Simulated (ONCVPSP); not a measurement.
**Run report: V, pseudopotential generation**

- system: vanadium (V, Z = 23), core [Ar], reference valence 3d3 4s2, valence charge 5.
- method: ONCV potential, Wu-Cohen, fully relativistic, made with ONCVPSP 4.0.1

### Input file
```
# ATOM AND REFERENCE CONFIGURATION
# atsym  z   nc   nv     iexc    psfile
  V 23.00    5    2  -118130      upf
#
#   n    l    f
    1    0    2.00
    2    0    2.00
    2    1    6.00
    3    0    2.00
    3    1    6.00
    3    2    3.00
    4    0    2.00
#
# PSEUDOPOTENTIAL AND OPTIMIZATION
# lmax
    2
#
#   l,   rc,      ep,       ncon, nbas, qcut
    0    2.05    0.00    4    7    2.90
    1    2.55    0.10    4    8    3.10
    2    2.05    0.00    4    9    7.40
#
# LOCAL POTENTIAL
# lloc, lpopt,  rc(5),   dvloc0
    0    5    2.05    0.00
#
# VANDERBILT-KLEINMAN-BYLANDER PROJECTORs
# l, nproj, debl
    0    0    0.80
    1    2    2.80
    2    2    2.20
#
# MODEL CORE CHARGE
# icmod, fcfact, rcfact
    0    0.00    0.00
#
# LOG DERIVATIVE ANALYSIS
# epsh1, epsh2, depsh
   -2.00    5.00    0.02
#
# OUTPUT GRID
# rlmax, drl
    6.00    0.01
#
# TEST CONFIGURATIONS
# ncnf
    4
# nvcnf
#   n    l    f
    2
    3    2    3.00
    4    0    1.00
#
    2
    3    2    3.00
    4    0    0.00
#
    2
    3    2    2.00
    4    0    0.00
#
    2
    3    2    4.00
    4    0    0.00
#
```

Run as:
```bash
oncvpspr.x < V.dat > V.out
```

### Log (extracts)
```
ONCVPSP  (Optimized Norm-Conservinng Vanderbilt PSeudopotential)
relativistic version 4.0.1

#   n    l    f        energy (Ha)
    1    0    2.00    -1.9704189D+02
    2    0    2.00    -2.2126991D+01
    2    1    6.00    -1.8399376D+01    -1.8660314D+01
    3    0    2.00    -2.5740716D+00
    3    1    6.00    -1.6054238D+00    -1.6361528D+00
    3    2    3.00    -1.8985010D-01    -1.9227089D-01
    4    0    2.00    -1.7369158D-01

Reference configufation results
  iterations    26
  all-electron total energy (Ha)   -9.48643936D+02

Begin loop to  construct optimized pseudo wave functions
and semi-local pseudopoentials for all angular momenta

Calculating optimized projector #   1

 for l=   0

    Fraction of norm inside rc  0.129571
    Optimizing pswf for qcut=   2.90 a_B^-1,  ecut=   4.20 Ha

optimize: ERROR ps0norm > uunorm, code will stop
```

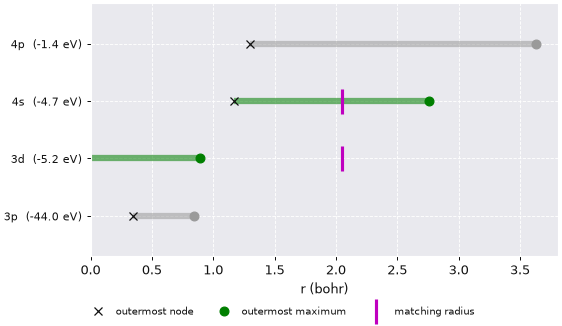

Figure 1. Outer shells of the all-electron reference atom: each bar runs from the outermost node (or the nucleus) to the outermost maximum of u(r); the tick is the radius chosen for the pseudo-wave. Shells without a tick have no pseudo-wave of their own. Levels, nodes and maxima are from ld1.x, scalar-relativistic.

- Radii against the shells: 3d: 2.05 bohr, outside the maximum; 4s: 2.05 bohr, between node and maximum.

### What the run reported

- outcome: ended with an error
- hardware: 1 CPU thread, shared host

### Diagnosis

The generator stopped with the message “optimize: ERROR ps0norm > uunorm, code will stop”. In words: the continuity conditions at rc already need more norm inside rc than the all-electron wave has, so norm conservation cannot be met. It was at work on the s channel when it stopped.

The ONCVPSP run behind this lasted 0.34 s of wall time on one thread (processor not recorded).
